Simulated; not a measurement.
# Electrostatic potential of Sr/Ta(100)

A slab of Sr/Ta(100) between vacuum on both sides (PBE, 5 × 5 k-points in the plane). The curve is the electrostatic potential energy of an electron, averaged over planes parallel to the surface; zero is the Fermi level.

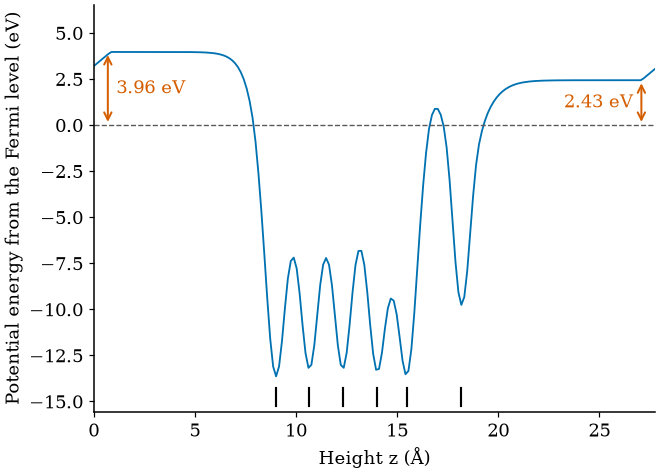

Away from the slab the potential is flat, and its height above the Fermi level is the work function: 2.43 eV on the upper face and 3.96 eV on the lower one. The difference of 1.53 eV is the step that the slab's dipole makes between its two sides. The kink at the cell's edge is the counter-step of the dipole correction. The ticks at the foot mark the six atomic layers, the adsorbate among them, 9.2 Å from the first to the last. There is one Sr atom to 21.9 Å² of surface. Sr sits on the upper face alone, at bridge sites; whether it would rather sit elsewhere isn't told here. The lower face is bare. Near the atoms the curve depends on how their cores are smoothed; only its flat parts count here. With so few layers the work function can still change by about a tenth of an eV as the slab grows.

Values given without a source come from calculations.

Run time: 12 min on 4 threads of Arm Neoverse V1, shared host (relaxation of atoms and DOS, PBE, SrTa10, 22 atoms, k-mesh 5×5×1, cutoff 420 eV).
